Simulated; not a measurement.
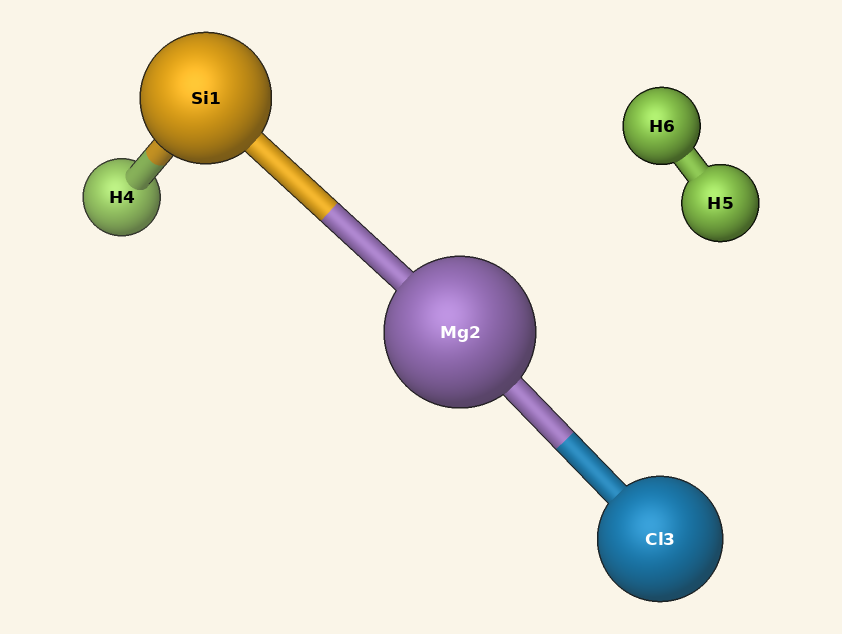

Atoms carry their numbers in the input. The geometry was computed by an optimisation with PBE0-D4/def2-TZVP. No frequency run is at hand to confirm it as a minimum.

> What is the geometry at Si1?

Si1 has 2 neighbours (Mg2 at 2.65, H4 at 1.53 Å); the arrangement is bent.

> How are the neighbours of atom 2 arranged?

Mg2 has 2 neighbours (Si1 at 2.65, Cl3 at 2.21 Å); the arrangement is linear.

The PBE0-D4/def2-TZVP run behind this (6 atoms in its input) took 12 s (wall time) on 2 threads of Intel Xeon Platinum 8488C. The host was shared, and the program was a development build.
